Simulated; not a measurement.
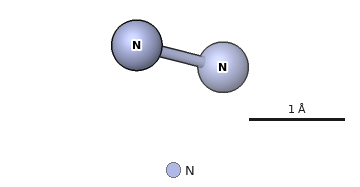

*The input geometry (ball-and-stick view, seen at a tilt).*

Bond lengths as drawn: N–N 1.10 Å.

**Run report: N2, single-point calculation**

The run: single-point calculation of N2, SMILES N#N. Method and program: CAM-B3LYP/def2-TZVPP, RKS.

The geometry was optimised with PBE0/def2-SVP.

What the program printed:
```
Functional definition: CAM-B3LYP
  name "CAM-B3LYP"
  parameter alpha = 0.19
  parameter beta = 0.46
  parameter omega = 0.33/bohr
  parameter ac = 0.81
  exchange = (1 - alpha - beta)*b88_x + beta*b88_x_sr(omega) + alpha*exact_x + beta*exact_x_lr(omega)
  correlation = (1 - ac)*vwn5_c + ac*lyp_c
310 factors; their error is unknown
78 factors; integrals over basis functions are off by at most 1.8e-5 eV
mean field evaluation 1: about -2979.7509 eV, gradient 1.9e1 eV
mean field evaluation 2: about -2980.2318 eV, gradient 1.1e1 eV
mean field evaluation 4: about -2980.4252 eV, gradient 7.6e-2 eV
mean field evaluation 8: about -2980.4363 eV, gradient 5.5e-4 eV
mean field -2980.43626586 eV, -109.5290125579 hartree, gradient 1.5e-5 eV, S^2 0.000000; 0 other end points of the search recorded, 0 dependent functions left out
reference -2980.43634409 eV, -109.5290154330 hartree; 7, 7 occupied and 55, 55 virtual orbitals, 310 factors
Total energy: -2980.43634409 eV, -109.5290154330 hartree
```

This output came from the following input.

Input:
```yaml
crystal:
  periodic: [false, false, false]
  atoms:
    - {symbol: N, position_ang: [0.469018, -0.151436, 0.241612]}
    - {symbol: N, position_ang: [-0.469018, 0.151436, -0.241612]}
basis:
  gaussian: {orbitals: def2-TZVPP}
hamiltonian: {xc: {name: CAM-B3LYP}}
```

Run as:
```bash
dft run job.yaml --threads 1 --pin off --max-ram 3480MiB --events-out events.jsonl --progress --plain --runs-dir runs
```

Results in brief:

```csv
quantity,value
outcome,converged
total energy,−109.529015 hartree
basis functions,62
SCF solution under orbital rotations,stable
hardware,"1 thread of AMD EPYC (Zen 4), 24 GiB of memory available, shared host"
peak memory,0.092 GiB
```

Run time: the run behind this (2 atoms in its input) took 0.28 s on one thread of AMD EPYC 9B14 (Zen 4). The machine was shared, so the time is rough. The program was a development build.
